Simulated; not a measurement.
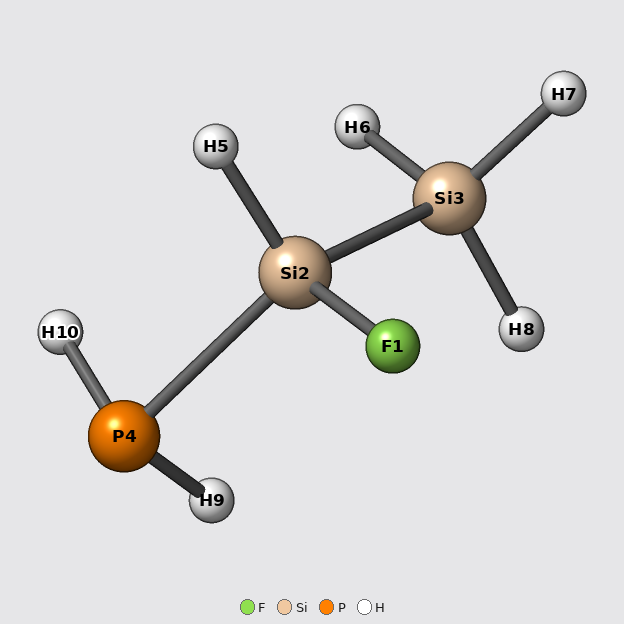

Harmonic vibrations computed with RKS PBE0-D4/def2-TZVP at a stationary point of the same level.

### Is this a minimum or a saddle point?

A minimum: no imaginary frequency, and the lowest mode lies at 101 cm⁻¹.

### How many vibrational modes are there, and where do they lie?

24 modes: 101, 104, 122, 179, 200, 381, 456, 481, 524, 627, 671, 790, 813, 862, 888, 932, 937, 1086, 2203, 2214, 2226, 2229, 2397, 2410 cm⁻¹.

Timing: the PBE0-D4/def2-TZVP vibrational analysis behind this (10 atoms in its input) took 2.8 min of wall time on 2 threads of Arm Neoverse V2. The host was shared, and the program was a development build.
